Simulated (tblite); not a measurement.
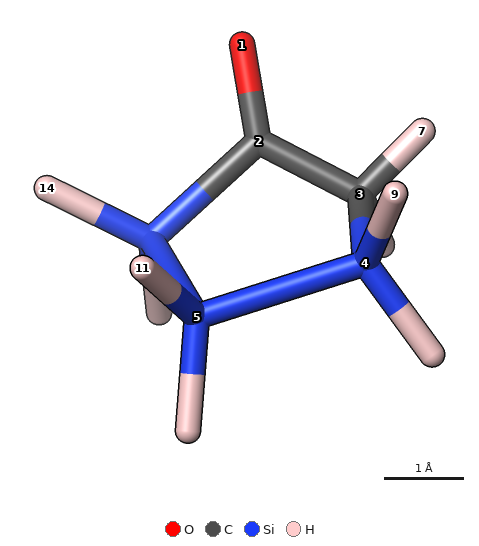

Figure 1. The structure as given in the input (stick view, seen at a tilt; atoms are numbered from 1 in the order of the input).

# Run report: C2H8OSi3, geometry relaxation (part 1 of 2)

C2H8OSi3, SMILES O=C1C[SiH2][SiH2][SiH2]1, computed with GFN2-xTB geometry optimisation, gas phase (tblite 0.8.0).

## The input
```
{"job": {"kind": "relax", "xc": "GFN2-xTB", "basis": "xTB"}, "charge": 0, "multiplicity": 1}
O      0.199500    -1.529800     2.127500
C      0.157900    -1.112500     0.952200
C     -1.001000    -1.080200     0.070300
Si    -1.399500     0.705100    -0.337300
Si     0.688100     1.518400    -0.463700
Si     1.643500    -0.449100     0.077700
H     -1.884100    -1.452800     0.657800
H     -0.935000    -1.702700    -0.810800
H     -2.198500     1.366700     0.690700
H     -1.992200     0.742000    -1.651000
H      0.935700     2.509700     0.556400
H      1.028400     1.926800    -1.814500
H      1.991900    -1.200800    -1.094700
H      2.764800    -0.241300     1.017400
```

The first line tells a small driver script what to run in tblite; the rest is the geometry in Å.

Machine: 1 CPU thread, shared host.

Command:
```bash
OMP_NUM_THREADS=1 python <driver script> task.json out
```

## Output
```
step      E/eV     max force
  0    -477.13936    3.098
  1    -477.33472    3.171
  2    -477.45534    1.321
  3    -477.52562    0.755
  4    -477.60150    0.681
  5    -477.62486    0.447
  6    -477.65605    0.550
  7    -477.68636    0.711
  8    -477.71656    0.541
  9    -477.73646    0.396
 10    -477.75128    0.370
 11    -477.76085    0.308
 12    -477.76694    0.184
 13    -477.76996    0.154
 14    -477.77183    0.110
 15    -477.77344    0.107
 16    -477.77464    0.081
 17    -477.77541    0.059
 18    -477.77591    0.061
 19    -477.77639    0.057
 20    -477.77693    0.060
 21    -477.77744    0.062
 22    -477.77785    0.052
 23    -477.77816    0.046
 24    -477.77841    0.039
 25    -477.77863    0.047
 26    -477.77884    0.051
 27    -477.77906    0.047
 28    -477.77931    0.047
 29    -477.77957    0.042
 30    -477.77979    0.038
 31    -477.77997    0.038
 32    -477.78018    0.038
 33    -477.78047    0.049
 34    -477.78089    0.055
 35    -477.78134    0.058
 36    -477.78173    0.051
 37    -477.78201    0.038
 38    -477.78224    0.040
 39    -477.78246    0.042
 40    -477.78268    0.043
 41    -477.78293    0.043
 42    -477.78326    0.043
 43    -477.78369    0.058
 44    -477.78416    0.057
 45    -477.78458    0.062
 46    -477.78497    0.053
 47    -477.78534    0.051
 48    -477.78564    0.045
 49    -477.78583    0.029
 50    -477.78599    0.041
 51    -477.78620    0.058
 52    -477.78654    0.070
 53    -477.78692    0.056
 54    -477.78717    0.029
 55    -477.78730    0.027
 56    -477.78740    0.036
 57    -477.78760    0.054
 58    -477.78789    0.063
 59    -477.78820    0.050
 60    -477.78839    0.026
 61    -477.78849    0.024
 62    -477.78859    0.034
 63    -477.78872    0.041
 64    -477.78884    0.036
 65    -477.78893    0.027
 66    -477.78901    0.025
 67    -477.78911    0.032
 68    -477.78926    0.037
 69    -477.78940    0.035
 70    -477.78947    0.018
 71    -477.78951    0.017
 72    -477.78954    0.020
 73    -477.78960    0.021
 74    -477.78970    0.031
 75    -477.78983    0.033
 76    -477.78995    0.024
 77    -477.79001    0.014
 78    -477.79004    0.012
 79    -477.79006    0.013
 80    -477.79011    0.021
 81    -477.79020    0.026
 82    -477.79031    0.026
 83    -477.79039    0.017
 84    -477.79042    0.007
```

## Trajectory as extended XYZ (Å, eV, eV/Å), 16 of the 85 frames kept, from step=0 to step=84
```
14
Properties=species:S:1:pos:R:3:forces:R:3 step=0 energy=-477.13936
O     0.1995   -1.5298    2.1275   -0.5660   0.9700  -2.0590
C     0.1579   -1.1125    0.9522    0.6180  -1.9760   2.3040
C    -1.0010   -1.0802    0.0703   -2.4370  -0.7930   1.3380
Si   -1.3995    0.7051   -0.3373   -0.7180   0.8720  -0.1710
Si    0.6881    1.5184   -0.4637    0.4890   0.6630  -0.3050
Si    1.6435   -0.4491    0.0777    2.2460   0.6440   0.3780
H    -1.8841   -1.4528    0.6578    0.4490  -0.0920  -0.4670
H    -0.9350   -1.7027   -0.8108    0.3860  -0.0120  -0.1130
H    -2.1985    1.3667    0.6907   -0.2370  -0.1900  -0.0290
H    -1.9922    0.7420   -1.6510   -0.5500  -0.0840  -0.2980
H     0.9357    2.5097    0.5564    0.1730   0.4930   0.0280
H     1.0284    1.9268   -1.8145    0.1370   0.3840  -0.1050
H     1.9919   -1.2008   -1.0947    0.1500  -0.4990  -0.2960
H     2.7648   -0.2413    1.0174   -0.1400  -0.3800  -0.2040
14
Properties=species:S:1:pos:R:3:forces:R:3 step=6 energy=-477.65605
O     0.1621   -1.5064    2.1040    0.1780  -0.1860   0.3810
C     0.1771   -1.1927    0.9383   -0.0780   0.4790  -0.2590
C    -1.0848   -1.0978    0.1302   -0.1580   0.0130  -0.0130
Si   -1.4321    0.7415   -0.3607   -0.0620  -0.0630   0.0370
Si    0.7270    1.5625   -0.4775    0.0040  -0.0410  -0.0300
Si    1.7537   -0.4284    0.0786   -0.0400  -0.1010   0.2470
H    -1.9371   -1.5340    0.6747    0.3260   0.0840  -0.1510
H    -0.9157   -1.6703   -0.7788   -0.1220  -0.0240  -0.1420
H    -2.2633    1.3489    0.6921   -0.0690  -0.1220  -0.2100
H    -2.0926    0.7315   -1.6793   -0.1550  -0.0330   0.2450
H     0.9691    2.5988    0.5382    0.0610   0.1020  -0.2590
H     1.0614    2.0137   -1.8381    0.0560   0.2090   0.1900
H     2.0295   -1.2604   -1.1012    0.1550  -0.0330   0.1660
H     2.8450   -0.3073    1.0573   -0.0960  -0.2840  -0.2030
14
Properties=species:S:1:pos:R:3:forces:R:3 step=11 energy=-477.76085
O     0.1869   -1.5148    2.1018   -0.1120   0.1120  -0.1910
C     0.1635   -1.1442    0.9437    0.1000  -0.2660   0.1200
C    -1.0973   -1.0869    0.1281    0.1890  -0.0480   0.0130
Si   -1.4469    0.7428   -0.3686    0.0960   0.0180   0.0140
Si    0.7409    1.5635   -0.4850   -0.0540   0.0040   0.0080
Si    1.7631   -0.4387    0.1096   -0.1230   0.1290  -0.1730
H    -1.9141   -1.5654    0.6698   -0.0160   0.1290   0.0150
H    -0.9395   -1.6519   -0.7926    0.0740   0.0350   0.0130
H    -2.3289    1.3126    0.6446   -0.0930   0.0540   0.0750
H    -2.1956    0.7145   -1.6270   -0.0830  -0.0300  -0.0250
H     1.0016    2.6713    0.4491   -0.0240  -0.0290  -0.0460
H     1.0955    2.1195   -1.7975    0.0100   0.0000   0.0030
H     2.0914   -1.2957   -1.0407   -0.0010  -0.0020   0.0880
H     2.8787   -0.4272    1.0426    0.0360  -0.1060   0.0860
14
Properties=species:S:1:pos:R:3:forces:R:3 step=17 energy=-477.77541
O     0.1772   -1.5099    2.1014    0.0130  -0.0160   0.0120
C     0.1778   -1.1620    0.9391   -0.0010   0.0520   0.0260
C    -1.0750   -1.0866    0.1223   -0.0070   0.0340  -0.0360
Si   -1.4506    0.7417   -0.3623   -0.0110   0.0560  -0.0150
Si    0.7286    1.5717   -0.4912    0.0230  -0.0310   0.0010
Si    1.7606   -0.4290    0.1049    0.0450   0.0200  -0.0180
H    -1.9044   -1.5362    0.6669   -0.0240  -0.0200   0.0010
H    -0.9241   -1.6473   -0.7998    0.0300  -0.0120  -0.0240
H    -2.3476    1.3140    0.6464    0.0110  -0.0070   0.0190
H    -2.2216    0.7035   -1.6125   -0.0180  -0.0250   0.0230
H     1.0002    2.6801    0.4343   -0.0230   0.0030   0.0150
H     1.1027    2.1318   -1.7969   -0.0090  -0.0270  -0.0180
H     2.1015   -1.3047   -1.0233   -0.0040  -0.0010  -0.0120
H     2.8741   -0.4676    1.0485   -0.0250  -0.0250   0.0260
14
Properties=species:S:1:pos:R:3:forces:R:3 step=22 energy=-477.77785
O     0.1787   -1.5109    2.0988    0.0040   0.0210   0.0000
C     0.1790   -1.1501    0.9406    0.0040  -0.0190  -0.0460
C    -1.0708   -1.0785    0.1159   -0.0010   0.0110   0.0220
Si   -1.4529    0.7516   -0.3627    0.0050  -0.0320   0.0020
Si    0.7316    1.5710   -0.4937    0.0040   0.0050  -0.0060
Si    1.7678   -0.4263    0.1027   -0.0140  -0.0180   0.0410
H    -1.9024   -1.5299    0.6588    0.0150  -0.0130  -0.0340
H    -0.9087   -1.6448   -0.8032    0.0020   0.0460   0.0250
H    -2.3479    1.3139    0.6555    0.0310  -0.0040  -0.0040
H    -2.2368    0.6927   -1.6034   -0.0180   0.0090   0.0080
H     0.9908    2.6811    0.4357   -0.0090  -0.0090  -0.0150
H     1.1011    2.1235   -1.8047   -0.0050  -0.0140   0.0030
H     2.1026   -1.3074   -1.0250   -0.0030   0.0190   0.0100
H     2.8672   -0.4864    1.0626   -0.0140  -0.0030  -0.0060
14
Properties=species:S:1:pos:R:3:forces:R:3 step=28 energy=-477.77931
O     0.1816   -1.5041    2.0987   -0.0210  -0.0030   0.0000
C     0.1800   -1.1492    0.9383   -0.0160   0.0110   0.0320
C    -1.0682   -1.0730    0.1148    0.0100  -0.0460   0.0040
Si   -1.4530    0.7525   -0.3646    0.0200  -0.0050   0.0100
Si    0.7323    1.5668   -0.4968    0.0060   0.0190  -0.0040
Si    1.7689   -0.4278    0.1095   -0.0140   0.0160  -0.0120
H    -1.9009   -1.5344    0.6461    0.0060  -0.0060  -0.0090
H    -0.8970   -1.6279   -0.8079   -0.0040  -0.0060  -0.0260
H    -2.3346    1.3135    0.6618   -0.0040   0.0240   0.0320
H    -2.2544    0.6901   -1.5925   -0.0180   0.0110  -0.0130
H     0.9816    2.6810    0.4307   -0.0010  -0.0080  -0.0240
H     1.0997    2.1129   -1.8111    0.0040  -0.0090   0.0070
H     2.1028   -1.3007   -1.0226    0.0110  -0.0030  -0.0150
H     2.8605   -0.5002    1.0736    0.0220   0.0060   0.0190
14
Properties=species:S:1:pos:R:3:forces:R:3 step=34 energy=-477.78089
O     0.1677   -1.4968    2.1059   -0.0070   0.0150  -0.0230
C     0.1768   -1.1478    0.9436   -0.0040  -0.0280  -0.0020
C    -1.0630   -1.0806    0.1082   -0.0210   0.0320  -0.0330
Si   -1.4542    0.7482   -0.3588   -0.0170   0.0480  -0.0060
Si    0.7328    1.5636   -0.5037   -0.0340  -0.0390   0.0080
Si    1.7696   -0.4263    0.1184    0.0060  -0.0140  -0.0100
H    -1.8979   -1.5511    0.6256   -0.0100  -0.0200   0.0090
H    -0.8855   -1.6163   -0.8246    0.0260  -0.0320   0.0030
H    -2.3130    1.3246    0.6828    0.0180  -0.0200  -0.0060
H    -2.2773    0.6970   -1.5775    0.0230   0.0010   0.0500
H     0.9738    2.6840    0.4138    0.0130   0.0310   0.0060
H     1.1028    2.0974   -1.8200    0.0110   0.0030  -0.0230
H     2.1085   -1.2897   -1.0233   -0.0040   0.0110   0.0360
H     2.8584   -0.5067    1.0876   -0.0010   0.0130  -0.0080
14
Properties=species:S:1:pos:R:3:forces:R:3 step=39 energy=-477.78246
O     0.1469   -1.4861    2.1073    0.0030  -0.0080   0.0050
C     0.1699   -1.1488    0.9421   -0.0020   0.0190  -0.0210
C    -1.0614   -1.0840    0.0933    0.0040  -0.0160   0.0040
Si   -1.4561    0.7521   -0.3496    0.0100  -0.0340   0.0100
Si    0.7290    1.5577   -0.5105    0.0310   0.0280   0.0000
Si    1.7687   -0.4263    0.1290   -0.0030   0.0130   0.0120
H    -1.8940   -1.5719    0.6000   -0.0150   0.0220  -0.0120
H    -0.8649   -1.6140   -0.8397   -0.0030   0.0120  -0.0070
H    -2.2870    1.3319    0.7100   -0.0050  -0.0240   0.0180
H    -2.3005    0.7053   -1.5487   -0.0160   0.0090  -0.0100
H     0.9689    2.6935    0.3914    0.0120   0.0040  -0.0080
H     1.1083    2.0782   -1.8323   -0.0080  -0.0170   0.0090
H     2.1160   -1.2787   -1.0152    0.0040  -0.0270   0.0060
H     2.8555   -0.5095    1.1007   -0.0120   0.0200  -0.0060
14
Properties=species:S:1:pos:R:3:forces:R:3 step=45 energy=-477.78458
O     0.1233   -1.4745    2.1040    0.0000  -0.0060   0.0060
C     0.1594   -1.1467    0.9361    0.0050  -0.0260   0.0280
C    -1.0594   -1.0945    0.0712    0.0120   0.0250   0.0030
Si   -1.4538    0.7475   -0.3356    0.0080   0.0590  -0.0180
Si    0.7344    1.5597   -0.5143   -0.0480   0.0060  -0.0100
Si    1.7652   -0.4201    0.1407   -0.0040  -0.0160  -0.0110
H    -1.9020   -1.5856    0.5588    0.0370  -0.0110  -0.0200
H    -0.8411   -1.6075   -0.8663   -0.0350   0.0050   0.0010
H    -2.2524    1.3129    0.7574   -0.0010  -0.0280   0.0080
H    -2.3359    0.7250   -1.5092    0.0050   0.0070  -0.0020
H     0.9776    2.7175    0.3587    0.0090  -0.0120  -0.0110
H     1.1112    2.0423   -1.8500   -0.0070   0.0020  -0.0050
H     2.1270   -1.2845   -0.9901    0.0030  -0.0180  -0.0060
H     2.8459   -0.4917    1.1163    0.0130   0.0120   0.0370
```

Run time: the GFN2-xTB geometry optimisation behind this (14 atoms in its input) took 1 s (wall time) on one thread of Arm Neoverse N1, with a peak memory of 0.18 GiB. The machine was shared, so the time is rough.
